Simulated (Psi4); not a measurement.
Run report: H₂, excited-state calculation (part 1 of 3)

System: H₂, SMILES [H][H].
Method: EOM-CC2/aug-cc-pVQZ, RHF (Psi4 1.11).

The atoms were displaced at random from an optimised geometry.

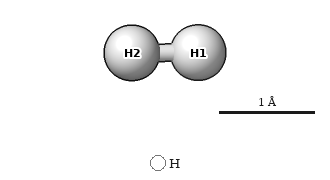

The structure (ball-and-stick view, seen at an oblique angle; atoms are numbered from 1 in the order of the input).

Key numbers:

```json
{"quantity": "outcome", "value": "converged"}
{"quantity": "total energy", "value": "−1.166522 hartree"}
{"quantity": "SCF energy", "value": "−1.133274 hartree"}
{"quantity": "MP2 energy", "value": "−1.166439 hartree"}
{"quantity": "basis functions", "value": "92"}
{"quantity": "T1 diagnostic", "value": "0.005"}
{"quantity": "HOMO of the SCF reference", "value": "−16.39 eV"}
{"quantity": "LUMO of the SCF reference", "value": "1.28 eV"}
{"quantity": "lowest excitation", "value": "13.01 eV"}
{"quantity": "hardware", "value": "1 thread of Intel Xeon @ 2.90GHz (Ice Lake), 192 GiB of memory available, shared host"}
{"quantity": "wall time", "value": "13 s"}
{"quantity": "peak memory", "value": "1.2 GiB"}
```

Input (job.py):
```python
import psi4

psi4.set_memory(1600000000)
psi4.set_num_threads(1)
psi4.core.set_output_file('output.dat', False)

molecule = psi4.geometry("""
0 1
H
H 1 0.715935
units angstrom
symmetry c1
""")

psi4.set_options({
    'reference': 'rhf',
    'scf_type': 'df',
    'roots_per_irrep': [4],
})

e, wfn = psi4.properties('eom-cc2/aug-cc-pVQZ', properties=['oscillator_strength'], molecule=molecule, return_wfn=True)
print('E =', round(e, 9))
```

Command:
```bash
python job.py
```

Output:
```
=> Loading Basis Set <=

    Name: AUG-CC-PVQZ
    Role: ORBITAL
    Keyword: BASIS

         ---------------------------------------------------------
                                   SCF
                              RHF Reference
                        1 Threads,   1525 MiB Core
         ---------------------------------------------------------

  ==> Geometry <==

    Molecular point group: c1
    Full point group: D_inf_h

    Geometry (in Angstrom), charge = 0, multiplicity = 1:

       Center              X                  Y                   Z               Mass
    ------------   -----------------  -----------------  -----------------  -----------------
         H            0.000000000000     0.000000000000    -0.357967500000     1.007825032230
         H            0.000000000000     0.000000000000     0.357967500000     1.007825032230

  Running in c1 symmetry.

  Rotational constants: A = ************  B =     65.26708  C =     65.26708 [cm^-1]
  Rotational constants: A = ************  B = 1956657.74006  C = 1956657.74006 [MHz]
  Nuclear repulsion =    0.739141417405212

  Charge       = 0
  Multiplicity = 1
  Electrons    = 2
  Nalpha       = 1
  Nbeta        = 1

  ==> Algorithm <==

  SCF Algorithm Type is DF.
  DIIS enabled.
  MOM disabled.
  Fractional occupation disabled.
  Guess Type is SAD.
  Energy threshold   = 1.00e-10
  Density threshold  = 1.00e-10
  Integral threshold = 1.00e-12

  ==> Primary Basis <==

  Basis Set: AUG-CC-PVQZ
    Blend: AUG-CC-PVQZ
    Number of shells: 28
    Number of basis functions: 92
    Number of Cartesian functions: 110
    Spherical Harmonics?: true
    Max angular momentum: 3

   => Loading Basis Set <=

    Name: (AUG-CC-PVQZ AUX)
    Role: JKFIT
    Keyword: DF_BASIS_SCF

  ==> Integral Setup <==

  DFHelper Memory: AOs need 0.012 GiB; user supplied 1.118 GiB.
  SCF_SUBTYPE=INCORE selected. In-core MEM_DF algorithm will be used.
  Using in-core AOs.

  ==> MemDFJK: Density-Fitted J/K Matrices <==

    J tasked:                   Yes
    K tasked:                   Yes
    wK tasked:                   No
    Memory [MiB]:              1144
    Algorithm:                 Core
    Schwarz Cutoff:           1E-12
    Mask sparsity (%):       0.0000
    Fitting Condition:        1E-10

   => Auxiliary Basis Set <=

  Basis Set: (AUG-CC-PVQZ AUX)
    Blend: AUG-CC-PVQZ-JKFIT
    Number of shells: 36
    Number of basis functions: 152
    Number of Cartesian functions: 202
    Spherical Harmonics?: true
    Max angular momentum: 4

  Minimum eigenvalue in the overlap matrix is 2.5579359040E-05.
  Reciprocal condition number of the overlap matrix is 4.4595289318E-06.
    Using symmetric orthogonalization.

  ==> Pre-Iterations <==

  SCF Guess: Superposition of Atomic Densities via on-the-fly atomic UHF (no occupation information).

   -------------------------
    Irrep   Nso     Nmo
   -------------------------
     A         92      92
   -------------------------
    Total      92      92
   -------------------------

  ==> Iterations <==

                           Total Energy        Delta E     RMS |[F,P]|

   @DF-RHF iter SAD:    -0.83245111890129   -8.32451e-01   0.00000e+00
   @DF-RHF iter   1:    -1.12985368226233   -2.97403e-01   5.22504e-04 ADIIS/DIIS
   @DF-RHF iter   2:    -1.13309523063265   -3.24155e-03   1.17211e-04 ADIIS/DIIS
   @DF-RHF iter   3:    -1.13327267789905   -1.77447e-04   9.79874e-06 DIIS
   @DF-RHF iter   4:    -1.13327362947248   -9.51573e-07   4.49799e-07 DIIS
   @DF-RHF iter   5:    -1.13327363103251   -1.56003e-09   2.61065e-08 DIIS
   @DF-RHF iter   6:    -1.13327363104174   -9.23461e-12   1.97537e-09 DIIS
   @DF-RHF iter   7:    -1.13327363104179   -5.37348e-14   7.07689e-11 DIIS
  Energy and wave function converged.

  ==> Post-Iterations <==

    Orbital Energies [Eh]
    ---------------------

    Doubly Occupied:

       1A     -0.602430

    Virtual:

       2A      0.047008     3A      0.047643     4A      0.162805
       5A      0.174344     6A      0.174344     7A      0.228473
       8A      0.233419     9A      0.233419    10A      0.325399
      11A      0.369414    12A      0.602751    13A      0.602751
      14A      0.608888    15A      0.663106    16A      0.663106
      17A      0.687685    18A      0.699991    19A      0.699991
      20A      0.708573    21A      0.708573    22A      0.732367
      23A      0.732367    24A      0.834892    25A      1.117897
      26A      1.443184    27A      1.443184    28A      1.520061
      29A      1.520061    30A      1.553599    31A      1.759345
      32A      1.805190    33A      1.805190    34A      1.806224
      35A      1.806224    36A      1.820627    37A      1.820627
      38A      1.844974    39A      1.865435    40A      1.865435
      41A      1.880566    42A      1.880566    43A      1.900823
      44A      2.285188    45A      2.366620    46A      2.366620
      47A      2.399877    48A      2.399877    49A      2.758968
      50A      3.044179    51A      3.044179    52A      3.497747
      53A      3.590874    54A      3.590874    55A      3.721557
      56A      3.721557    57A      4.239493    58A      4.273550
      59A      4.529048    60A      4.529048    61A      5.857106
      62A      6.243026    63A      6.243026    64A      6.632788
      65A      6.632788    66A      7.180202    67A      7.180202
      68A      7.202451    69A      7.202451    70A      7.631434
      71A      7.631434    72A      7.777986    73A      7.880647
      74A      7.880647    75A      8.033266    76A      8.379387
      77A      8.379387    78A      8.384759    79A      8.384759
      80A      8.722913    81A      9.106613    82A      9.187130
      83A      9.187130    84A      9.245996    85A      9.245996
      86A      9.845897    87A      9.845897    88A     11.005744
      89A     13.235899    90A     13.235899    91A     13.808843
      92A     16.499406

    Final Occupation by Irrep:
              A
    DOCC [     1 ]
    NA   [     1 ]
    NB   [     1 ]

  @DF-RHF Final Energy:    -1.13327363104179

   => Energetics <=

    Nuclear Repulsion Energy =              0.7391414174052116
    One-Electron Energy =                  -2.5399702108867044
    Two-Electron Energy =                   0.6675551624396990
    Total Energy =                         -1.1332736310417939

Computation Completed

Properties will be evaluated at   0.000000,   0.000000,   0.000000 [a0]

Properties computed using the SCF density matrix

 Multipole Moments:

 ------------------------------------------------------------------------------------
     Multipole            Electronic (a.u.)      Nuclear  (a.u.)        Total (a.u.)
 ------------------------------------------------------------------------------------

 L = 1.  Multiply by 2.5417464519 to convert [e a0] to [Debye]
 Dipole X            :         -0.0000000            0.0000000           -0.0000000
 Dipole Y            :          0.0000000            0.0000000            0.0000000
 Dipole Z            :          0.0000000            0.0000000            0.0000000
 Magnitude           :                                                    0.0000000

 ------------------------------------------------------------------------------------

	total time  =          1 seconds =       0.02 minutes
 MINTS: Wrapper to libmints.

   Calculation information:
      Number of threads:                 1
      Number of atoms:                   2
      Number of AO shells:              28
      Number of SO shells:              28
      Number of primitives:             32
      Number of atomic orbitals:       110
      Number of basis functions:        92

      Number of irreps:                  1
      Integral cutoff                 1.00e-12
      Number of functions per irrep: [  92 ]

 OEINTS: Overlap, kinetic, potential, dipole, and quadrupole integrals
         stored in file 35.

      Computing two-electron integrals...done
      Computed 1796907 non-zero two-electron integrals.
        Stored in file 33.

	Wfn Parameters:
	--------------------
	Wavefunction         = EOM_CC2
	Number of irreps     = 1
	Number of MOs        = 92
	Number of active MOs = 92
	AO-Basis             = NONE
	Semicanonical        = false
	Reference            = RHF
	Print Level          = 1

	IRREP	# MOs	# FZDC	# DOCC	# SOCC	# VIRT	# FZVR
	-----	-----	------	------	------	------	------
	 A	   92	    0	    1	    0	    91	    0
	Transforming integrals...
	IWL integrals will be deleted.
	(OO|OO)...
	Presorting SO-basis two-electron integrals.
	Sorting File: SO Ints (nn|nn) nbuckets = 1
	Constructing frozen core operators
	Starting first half-transformation.
	Sorting half-transformed integrals.
	First half integral transformation complete.
	Starting second half-transformation.
	Two-electron integral transformation complete.
	(OO|OV)...
	Starting second half-transformation.
	Two-electron integral transformation complete.
	(OO|VV)...
	Starting second half-transformation.
	Two-electron integral transformation complete.
	(OV|OO)...
	Starting first half-transformation.
	Sorting half-transformed integrals.
	First half integral transformation complete.
	Starting second half-transformation.
	Two-electron integral transformation complete.
	(OV|OV)...
	Starting second half-transformation.
	Two-electron integral transformation complete.
	(OV|VV)...
	Starting second half-transformation.
	Two-electron integral transformation complete.
	(VV|OO)...
	Starting first half-transformation.
	Sorting half-transformed integrals.
	First half integral transformation complete.
	Starting second half-transformation.
	Two-electron integral transformation complete.
	(VV|OV)...
	Starting second half-transformation.
	Two-electron integral transformation complete.
	(VV|VV)...
	Starting second half-transformation.
	Two-electron integral transformation complete.
	Frozen core energy     =      0.00000000000000

	Size of irrep 0 of <ab|cd> integrals:     68.575 (MW) /    548.600 (MB)
	Total:                                    68.575 (MW) /    548.600 (MB)

	Size of irrep 0 of <ia|bc> integrals:      0.754 (MW) /      6.029 (MB)
	Total:                                     0.754 (MW) /      6.029 (MB)

	Size of irrep 0 of tijab amplitudes:       0.008 (MW) /      0.066 (MB)
	Total:                                     0.008 (MW) /      0.066 (MB)

	Nuclear Rep. energy          =      0.73914141740521
	SCF energy                   =     -1.13327363104179
	One-electron energy          =     -2.53997021388977
	Two-electron energy          =      0.66755582751515
	Reference energy             =     -1.13327296896941

	total time  =          7 seconds =       0.12 minutes
            **************************
            *                        *
            *        CCENERGY        *
            *                        *
            **************************

    Nuclear Rep. energy (wfn)     =    0.739141417405212
    SCF energy          (wfn)     =   -1.133273631041794
    Reference energy    (file100) =   -1.133272968969411

    Input parameters:
    -----------------
    Wave function   =     EOM_CC2
    Reference wfn   =     RHF
    Brueckner       =     No
    Memory (Mbytes) =     1600.0
    Maxiter         =     50
    R_Convergence   =     1.0e-07
    E_Convergence   =     1.0e-08
    Restart         =     Yes
    DIIS            =     Yes
    AO Basis        =     NONE
    ABCD            =     NEW
    Cache Level     =     2
    Cache Type      =     LOW
    Print Level     =     1
    Num. of threads =     1
    # Amps to Print =     10
    Print MP2 Amps? =     No
    Analyze T2 Amps =     No
    Print Pair Ener =     No
    Local CC        =     No
    SCS-MP2         =     False
    SCSN-MP2        =     False
    SCS-CCSD        =     False

MP2 correlation energy -0.0331662884524091
                Solving CC Amplitude Equations
                ------------------------------
  Iter             Energy              RMS        T1Diag      D1Diag    New D1Diag    D2Diag
  ----     ---------------------    ---------   ----------  ----------  ----------   --------
     0        -0.033166288452409    0.000e+00    0.000000    0.000000    0.000000    0.100674
     1        -0.033164200606304    4.899e-03    0.003464    0.004899    0.004899    0.100674
     2        -0.033245354235677    1.365e-03    0.004489    0.006349    0.006349    0.100697
     3        -0.033249587046850    2.488e-04    0.004718    0.006672    0.006672    0.100693
     4        -0.033248757788312    2.439e-05    0.004721    0.006676    0.006676    0.100690
     5        -0.033248779354810    1.613e-06    0.004721    0.006676    0.006676    0.100690
     6        -0.033248781819942    3.101e-07    0.004721    0.006676    0.006676    0.100690
     7        -0.033248781416451    2.910e-08    0.004721    0.006676    0.006676    0.100690

    Iterations converged.

    Largest TIA Amplitudes:
              0   8         0.0047449896
              0   0         0.0027471108
              0  29         0.0020243145
              0  15         0.0019320916
              0  36         0.0016152311
              0  23         0.0015069274
              0   5         0.0008557011
              0  47        -0.0007347572
              0  59         0.0006566872
              0  70         0.0002572108

    Largest TIjAb Amplitudes:
      0   0   9   9        -0.0220390295
      0   0   8   8        -0.0184474379
      0   0   9  22        -0.0182954246
      0   0  22   9        -0.0182954246
      0   0  22  22        -0.0180430655
      0   0   2   9        -0.0176020826
      0   0   9   2        -0.0176020826
      0   0  23  23        -0.0163503435
      0   0   2   2        -0.0148839970
      0   0   8  23        -0.0145355174

    SCF energy       (wfn)                    =   -1.133273631041794
    Reference energy (file100)                =   -1.133272968969411

    Opposite-spin MP2 correlation energy      =   -0.033166288452409
    Same-spin MP2 correlation energy          =   -0.000000000000000
    Singles MP2 correlation energy            =   -0.000000000000000
    MP2 correlation energy                    =   -0.033166288452409
      * MP2 total energy                      =   -1.166439257421820
    CC2 correlation energy                    =   -0.033248781416451
      * CC2 total energy                      =   -1.166521750385862

			**************************
			*                        *
			*         CCHBAR         *
			*                        *
			**************************

	**********************************************************
	*  CCEOM: An Equation of Motion Coupled Cluster Program  *
	**********************************************************

	Nuclear Rep. energy (wfn)     =    0.739141417405212
	SCF energy          (wfn)     =   -1.133273631041794
	Reference energy    (file100) =   -1.133272968969411
	CC2 energy          (file100) =   -0.033248781416451

	Input parameters:
	-----------------
	Reference wfn   =     RHF
	Reference EOM wfn=     RHF
	Memory (Mbytes) =  1600.0
	ABCD            =     NEW
	Cache Level     =    2
	Cache Type      =     LRU
	Num. of threads =     1
	Local CC        =     No

	CCEOM parameters:
	-----------------
	States sought per irrep     = A 4,
	Max. number of iterations   =    80
	Vectors stored per root     =    12
	Print HbarSS iterations?    =     0
	Excitation range for HBarSS =     2
	Eigenvalue tolerance        = 1.0e-05
	Eigenvalue toleranceSS      = 1.0e-06
	Residual vector tolerance   = 1.0e-04
	Residual vector toleranceSS = 1.0e-06
	Complex tolerance           = 1.0e-12
	Root for properties         =     4
	Sym of state for properties =      A
	Guess vectors taken from    = SINGLES
	Restart EOM CC3             = NO
	Collapse with last vector   = YES

Fae   dot Fae   total 2942.4699911670
Fmi   dot Fmi   total    0.4028235873
Fme   dot Fme   total    0.0000009460
WMBIJ dot WMBIJ total    0.0000000000
Wmbij dot Wmbij total    0.0000000000
WMbIj dot WMbIj total    0.0000000000
WmBiJ dot WmBiJ total    0.0000000000
Symmetry of ground state: A
Symmetry of excited state: A
Symmetry of right eigenvector: A
Seeking states with multiplicity of 1
Obtaining initial guess from singles-singles block of Hbar...Done.
```
